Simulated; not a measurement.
## Run report: SiH3Cl2, nudged elastic band

System: SiH3Cl2, multiplicity 2.
Method: UHF/def2-SVP.

It belongs to a series of runs on one base structure; here: band between the two ends. Figures and captions count atoms from 1; the log counts them from 0 in places.

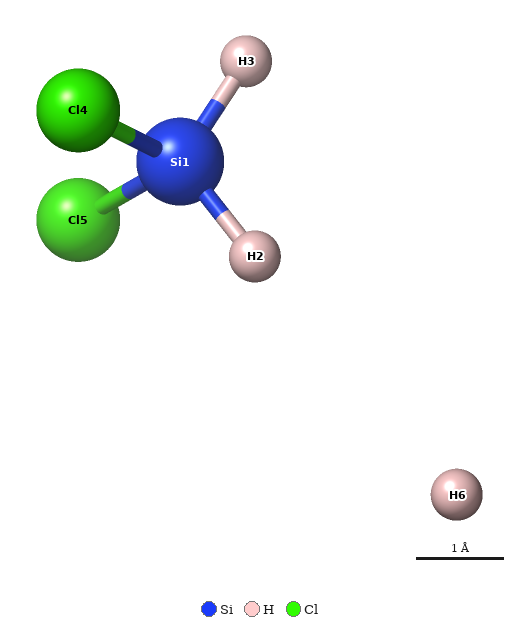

*The starting structure (ball-and-stick view, seen at an oblique angle; atoms are numbered from 1 in the order of the input).*

Bond lengths as drawn: Cl–Si 2.06 Å and H–Si 1.47 Å.

Summary

| quantity | value |
| --- | --- |
| outcome | converged |
| highest image above the start | 0.716 eV |
| highest image above the end | 0.906 eV |
| hardware | 1 thread of Arm Neoverse V2, 24 GiB of memory available, shared host |
| wall time | 90 s |
| peak memory | 0.15 GiB |

Whether the highest image is a saddle point, and of what order, was not checked.

Input
```yaml
crystal:
  periodic: [false, false, false]
  atoms:
    - { symbol: Si, position_ang: [-0.014909, 0.0, -0.391212] }
    - { symbol: H, position_ang: [-0.036075, 0.0, 1.07461] }
    - { symbol: H, position_ang: [1.346058, 0.0, -0.934963] }
    - { symbol: Cl, position_ang: [-0.985029, 1.685808, -1.063867] }
    - { symbol: Cl, position_ang: [-0.985029, -1.685808, -1.063867] }
    - { symbol: H, position_ang: [0.045384, 0.0, 4.854499] }
magnetization:
  spin_polarized: true
  initial_magnetization: 1
basis:
  gaussian: { orbitals: def2-SVP }
hamiltonian:
  xc: hf
neb:
  order_check: false
  images: 7
  f_tol: 0.03
  max_iterations: 60
  final_atoms:
    - { symbol: Si, position_ang: [-0.02522717, 0.0, -0.8925235] }
    - { symbol: H, position_ang: [-0.21612858, 0.0, 3.65331611] }
    - { symbol: H, position_ang: [1.3702292, 0.0, -1.36784525] }
    - { symbol: Cl, position_ang: [-0.96613266, 1.694324, -1.6044131] }
    - { symbol: Cl, position_ang: [-0.96613266, -1.694324, -1.6044131] }
    - { symbol: H, position_ang: [0.17379187, 0.0, 4.29107884] }
  initial_path:
    images:
      - { positions_ang: [[-0.014909, 0.0, -0.391212], [-0.036075, 0.0, 1.07461], [1.346058, 0.0, -0.934963], [-0.985029, 1.685808, -1.063867], [-0.985029, -1.685808, -1.063867], [0.045384, 0.0, 4.854499]] }
      - { positions_ang: [[-0.01094447, 0.0, -0.29334835], [-0.02780282, 0.0, 1.23351701], [1.35425961, 0.0, -0.82191913], [-0.9889257, 1.698881, -0.97574133], [-0.9889257, -1.698881, -0.97574133], [0.03273909, 0.0, 4.30843313]] }
      - { positions_ang: [[-0.00697993, 0.0, -0.19548471], [-0.01953064, 0.0, 1.39242403], [1.36246122, 0.0, -0.70887527], [-0.99282241, 1.711954, -0.88761566], [-0.99282241, -1.711954, -0.88761566], [0.02009418, 0.0, 3.76236726]] }
      - { positions_ang: [[-0.0030154, 0.0, -0.09762106], [-0.01125846, 0.0, 1.55133104], [1.37066282, 0.0, -0.5958314], [-0.99671911, 1.725027, -0.79948998], [-0.99671911, -1.725027, -0.79948998], [0.00744927, 0.0, 3.21630139]] }
      - { positions_ang: [[0.00094913, 0.0, 0.00024259], [-0.00298628, 0.0, 1.71023806], [1.37886443, 0.0, -0.48278754], [-1.00061582, 1.7381, -0.71136431], [-1.00061582, -1.7381, -0.71136431], [-0.00519564, 0.0, 2.67023552]] }
      - { positions_ang: [[-0.00559494, 0.0, -0.22294893], [-0.05627186, 0.0, 2.19600757], [1.37670563, 0.0, -0.70405197], [-0.99199503, 1.727156, -0.93462651], [-0.99199503, -1.727156, -0.93462651], [0.03955124, 0.0, 3.07544635]] }
      - { positions_ang: [[-0.01213902, 0.0, -0.44614045], [-0.10955743, 0.0, 2.68177708], [1.37454682, 0.0, -0.92531639], [-0.98337424, 1.716212, -1.15788871], [-0.98337424, -1.716212, -1.15788871], [0.08429811, 0.0, 3.48065718]] }
      - { positions_ang: [[-0.0186831, 0.0, -0.66933198], [-0.16284301, 0.0, 3.1675466], [1.37238801, 0.0, -1.14658082], [-0.97475345, 1.705268, -1.3811509], [-0.97475345, -1.705268, -1.3811509], [0.12904499, 0.0, 3.88586801]] }
      - { positions_ang: [[-0.02522717, 0.0, -0.8925235], [-0.21612858, 0.0, 3.65331611], [1.3702292, 0.0, -1.36784525], [-0.96613266, 1.694324, -1.6044131], [-0.96613266, -1.694324, -1.6044131], [0.17379187, 0.0, 4.29107884]] }
```

Launch command:
```bash
dft run input.yaml --threads 1 --pin off --max-ram 2048MiB --backend cpu --events-out ev --progress --plain --runs-dir out
```

Output
```
Engine: dft, aarch64-unknown-linux-gnu
Functional definition: HF
  exchange = exact_x
  correlation = 0
681 factors; integrals over basis functions are off by at most 1.4e-4 eV
mean field evaluation 1: about -32905.8352 eV, gradient 1.2e1 eV
mean field evaluation 2: about -32905.8461 eV, gradient 1.2e1 eV
mean field evaluation 4: about -32907.0549 eV, gradient 1.3e0 eV
mean field evaluation 8: about -32907.0738 eV, gradient 2.3e-3 eV
mean field -32907.07384935 eV, -1209.3126587480 hartree, gradient 6.3e-5 eV, S^2 0.750000; 0 other end points of the search recorded, 0 dependent functions left out
the calculation of the forces begins
reference -32907.07384935 eV, -1209.3126587480 hartree; 26, 25 occupied and 43, 44 virtual orbitals, 681 factors
678 factors; integrals over basis functions are off by at most 2.6e-4 eV
mean field evaluation 16: about -32907.2601 eV, gradient 4.0e-1 eV
mean field -32907.26397443 eV, -1209.3196457155 hartree, gradient 1.1e-5 eV, S^2 0.753755; 0 other end points of the search recorded, 0 dependent functions left out
[... from here on the field's lines of each further geometry are left out, up to the last ...]
NEB iter   1: max|band force component| = 3.504e0 eV/Å  barrier→ = 0.8015 eV  barrier← = 0.9916 eV  Δτ_max = 0.2000 Å  (325 SCF iters)
NEB iter   2: max|band force component| = 2.959e0 eV/Å  barrier→ = 0.7467 eV  barrier← = 0.9368 eV  Δτ_max = 0.2000 Å  (224 SCF iters)
NEB iter   3: max|band force component| = 6.066e0 eV/Å  barrier→ = 0.7242 eV  barrier← = 0.9143 eV  Δτ_max = 0.0970 Å  (219 SCF iters)
NEB iter   4: max|band force component| = 1.791e0 eV/Å  barrier→ = 0.3293 eV  barrier← = 0.5194 eV  Δτ_max = 0.0504 Å  (202 SCF iters)
NEB iter   5: max|band force component| = 1.039e0 eV/Å  barrier→ = 0.2829 eV  barrier← = 0.4730 eV  CI = image 3  Δτ_max = 0.2000 Å  (185 SCF iters)
NEB iter   6: max|band force component| = 1.278e0 eV/Å  barrier→ = 0.4838 eV  barrier← = 0.6739 eV  CI = image 3  Δτ_max = 0.2000 Å  (204 SCF iters)
NEB iter   7: max|band force component| = 1.006e0 eV/Å  barrier→ = 0.6659 eV  barrier← = 0.8561 eV  CI = image 3  Δτ_max = 0.1981 Å  (203 SCF iters)
NEB iter   8: max|band force component| = 8.282e-1 eV/Å  barrier→ = 0.7634 eV  barrier← = 0.9536 eV  CI = image 3  Δτ_max = 0.1976 Å  (204 SCF iters)
NEB iter   9: max|band force component| = 4.452e-1 eV/Å  barrier→ = 0.7388 eV  barrier← = 0.9290 eV  CI = image 3  Δτ_max = 0.1980 Å  (231 SCF iters)
NEB iter  10: max|band force component| = 4.101e-1 eV/Å  barrier→ = 0.7337 eV  barrier← = 0.9239 eV  CI = image 3  Δτ_max = 0.1377 Å  (214 SCF iters)
NEB iter  11: max|band force component| = 1.683e-1 eV/Å  barrier→ = 0.7164 eV  barrier← = 0.9065 eV  CI = image 3  Δτ_max = 0.1830 Å  (207 SCF iters)
NEB iter  12: max|band force component| = 2.232e-1 eV/Å  barrier→ = 0.7161 eV  barrier← = 0.9062 eV  CI = image 3  Δτ_max = 0.0700 Å  (209 SCF iters)
NEB iter  13: max|band force component| = 4.943e-2 eV/Å  barrier→ = 0.7159 eV  barrier← = 0.9061 eV  CI = image 3  Δτ_max = 0.0808 Å  (207 SCF iters)
the calculation of the forces begins
reference -32907.26203597 eV, -1209.3195744785 hartree; 26, 25 occupied and 43, 44 virtual orbitals, 682 factors
683 factors; integrals over basis functions are off by at most 6.8e-4 eV
mean field -32906.35792248 eV, -1209.2863489205 hartree, gradient 1.5e-5 eV, S^2 0.781700; 1 other end points of the search recorded, 0 dependent functions left out
the calculation of the forces begins
reference -32906.35792248 eV, -1209.2863489205 hartree; 26, 25 occupied and 43, 44 virtual orbitals, 683 factors
NEB iter  14: max|band force component| = 1.929e-2 eV/Å  barrier→ = 0.7159 eV  barrier← = 0.9061 eV  CI = image 3  Δτ_max = 0.0000 Å  (441 SCF iters)
```

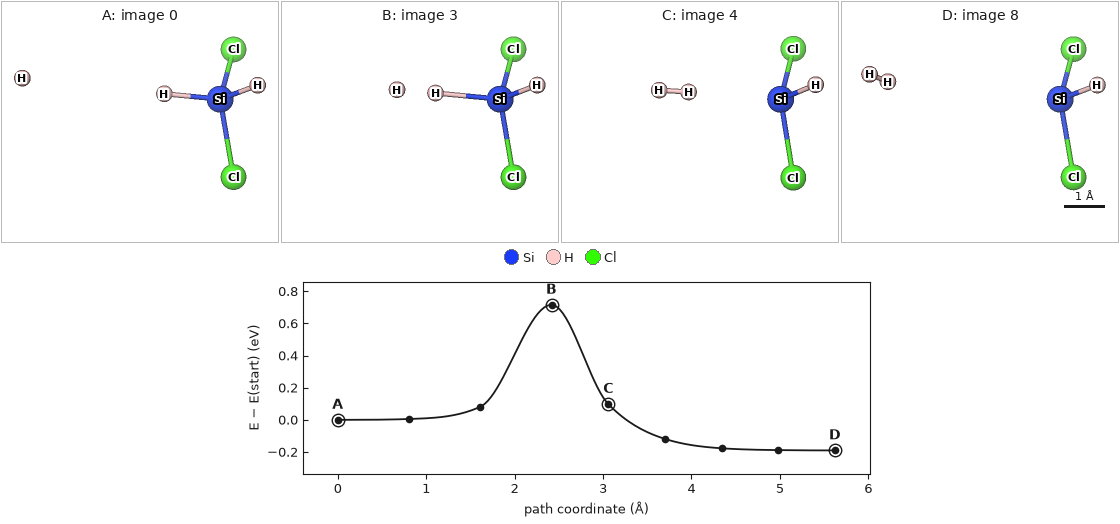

*Images of the last band (counted from 0; ball-and-stick, seen at a tilt) above the energy along the path; the line is a cubic interpolation that uses the forces.*

The highest image is number 3, 0.716 eV above the start and 0.906 eV above the end (the climbing image); the end lies 0.190 eV below the start. The path is 5.62 Å long. The band converged in 14 iterations.

```
Total energy: -32906.35792248 eV, -1209.2863489205 hartree
Atom 0 at     0.007631    -0.000000    -0.008759 Å, force     0.012364    -0.000000    -0.000809 eV/Å
Atom 1 at    -0.020176     0.000000     1.688809 Å, force    -0.000699    -0.000000     0.003172 eV/Å
Atom 2 at     1.377735    -0.000000    -0.543407 Å, force    -0.007452     0.000000     0.003705 eV/Å
Atom 3 at    -0.965505     1.689463    -0.675786 Å, force    -0.002451     0.004793    -0.001390 eV/Å
Atom 4 at    -0.965505    -1.689462    -0.675786 Å, force    -0.002451    -0.004793    -0.001390 eV/Å
Atom 5 at    -0.063780    -0.000000     2.690130 Å, force     0.000690     0.000000    -0.003288 eV/Å
Dipole moment:     0.272948    -0.000000     0.108280 e Å
this run last wrote the band of iteration 14 to [file]
```

The last band as extended XYZ (Å, eV, eV/Å)
```
6
Properties=species:S:1:pos:R:3:forces:R:3 image=0 energy=-32907.07385
Si   -0.0149    0.0000   -0.3912    0.0157   0.0000  -0.0076
H    -0.0361    0.0000    1.0746    0.0023   0.0000  -0.0075
H     1.3461    0.0000   -0.9350    0.0095   0.0000   0.0130
Cl   -0.9850    1.6858   -1.0639   -0.0138   0.0022   0.0005
Cl   -0.9850   -1.6858   -1.0639   -0.0138  -0.0022   0.0005
H     0.0454    0.0000    4.8545    0.0000   0.0000   0.0011
6
Properties=species:S:1:pos:R:3:forces:R:3 image=1 energy=-32907.06852
Si    0.0078    0.0000   -0.2531   -0.0011   0.0000  -0.0031
H     0.0476    0.0000    1.2116    0.0012   0.0000  -0.0061
H     1.3472    0.0000   -0.8485   -0.0001   0.0000  -0.0039
Cl   -0.9932    1.6847   -0.8831    0.0003  -0.0006  -0.0027
Cl   -0.9932   -1.6847   -0.8831    0.0003   0.0006  -0.0027
H    -0.0458    0.0000    4.1314   -0.0006   0.0000   0.0185
6
Properties=species:S:1:pos:R:3:forces:R:3 image=2 energy=-32906.99259
Si    0.0123    0.0000   -0.1081    0.0032   0.0000  -0.0322
H     0.0328    0.0000    1.3547    0.0114   0.0000  -0.1044
H     1.3615    0.0000   -0.6802   -0.0012   0.0000  -0.0377
Cl   -0.9814    1.6865   -0.7438   -0.0008  -0.0007  -0.0247
Cl   -0.9814   -1.6865   -0.7438   -0.0008   0.0007  -0.0247
H    -0.0733    0.0000    3.3962   -0.0118   0.0000   0.2237
6
Properties=species:S:1:pos:R:3:forces:R:3 image=3 energy=-32906.35792
Si    0.0076    0.0000   -0.0088    0.0124   0.0000  -0.0008
H    -0.0202    0.0000    1.6888   -0.0007   0.0000   0.0032
H     1.3777    0.0000   -0.5434   -0.0075   0.0000   0.0037
Cl   -0.9655    1.6895   -0.6758   -0.0025   0.0048  -0.0014
Cl   -0.9655   -1.6895   -0.6758   -0.0025  -0.0048  -0.0014
H    -0.0638    0.0000    2.6901    0.0007   0.0000  -0.0033
6
Properties=species:S:1:pos:R:3:forces:R:3 image=4 energy=-32906.97523
Si    0.0146    0.0000   -0.2187    0.0295   0.0000  -0.1880
H    -0.0059    0.0000    2.1670    0.0004   0.0000   0.4336
H     1.3815    0.0000   -0.7658   -0.0025   0.0000  -0.1829
Cl   -0.9859    1.7030   -0.8124   -0.0106   0.0171  -0.1336
Cl   -0.9859   -1.7030   -0.8124   -0.0106  -0.0171  -0.1336
H    -0.0481    0.0000    2.9176   -0.0062   0.0000   0.2044
6
Properties=species:S:1:pos:R:3:forces:R:3 image=5 energy=-32907.19241
Si    0.0337    0.0000   -0.3866   -0.0094   0.0000  -0.0393
H    -0.0104    0.0000    2.5398    0.0022   0.0000   0.1036
H     1.3773    0.0000   -0.9896    0.0121   0.0000  -0.0697
Cl   -0.9774    1.6966   -0.9855   -0.0003  -0.0004  -0.0457
Cl   -0.9774   -1.6966   -0.9855   -0.0003   0.0004  -0.0457
H    -0.0753    0.0000    3.2827   -0.0043   0.0000   0.0968
6
Properties=species:S:1:pos:R:3:forces:R:3 image=6 energy=-32907.25077
Si    0.0613    0.0000   -0.5692   -0.0135   0.0000  -0.0100
H    -0.0430    0.0000    2.9051    0.0008   0.0000   0.0216
H     1.3760    0.0000   -1.2357   -0.0018   0.0000  -0.0144
Cl   -0.9735    1.6937   -1.1379    0.0073  -0.0053  -0.0093
Cl   -0.9735   -1.6937   -1.1379    0.0073   0.0053  -0.0093
H    -0.0769    0.0000    3.6508   -0.0001   0.0000   0.0213
6
Properties=species:S:1:pos:R:3:forces:R:3 image=7 energy=-32907.26204
Si    0.0284    0.0000   -0.7375    0.0043   0.0000   0.0020
H    -0.1066    0.0000    3.2687   -0.0019   0.0000  -0.0005
H     1.3757    0.0000   -1.3357   -0.0006   0.0000  -0.0008
Cl   -0.9724    1.6936   -1.3626   -0.0021   0.0025  -0.0040
Cl   -0.9724   -1.6936   -1.3626   -0.0021  -0.0025  -0.0040
H     0.0177    0.0000    4.0049    0.0024   0.0000   0.0073
6
Properties=species:S:1:pos:R:3:forces:R:3 image=8 energy=-32907.26397
Si   -0.0252    0.0000   -0.8925    0.0016   0.0000   0.0097
H    -0.2161    0.0000    3.6533    0.0107   0.0000   0.0216
H     1.3702    0.0000   -1.3678   -0.0025   0.0000  -0.0035
Cl   -0.9661    1.6943   -1.6044    0.0005  -0.0041  -0.0032
Cl   -0.9661   -1.6943   -1.6044    0.0005   0.0041  -0.0032
H     0.1738    0.0000    4.2911   -0.0109   0.0000  -0.0215
```
